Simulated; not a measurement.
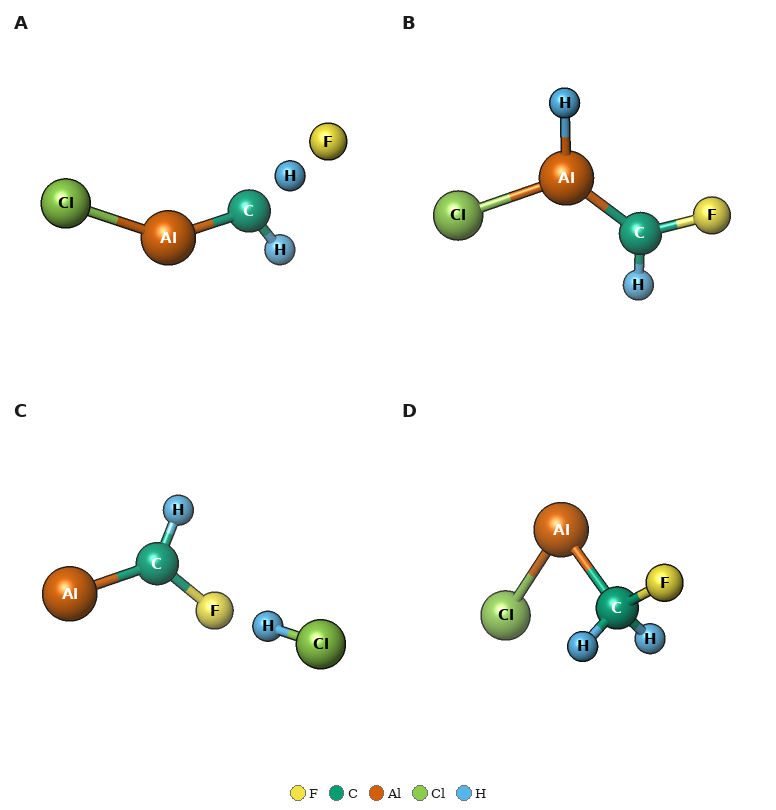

4 stationary structures of one formula. State: charge −1, singlet. Geometries: PBE-D4/def2-SVPD. Electronic energies: PBE-D4/def2-SVPD, without zero-point energy. No frequency run is at hand to confirm each as a minimum.

Which structure is the most stable?

Answer. D is lowest; B lies 0.752 eV above it (Cs), A lies 1.619 eV above it (C1), C lies 3.126 eV above it (C1).

Timing: 4 timed runs behind this (inputs of 6 atoms) took 14 to 52 s of wall time each, on 2 threads of Intel Xeon Platinum 8375C. The hosts were shared, and the program was a development build.
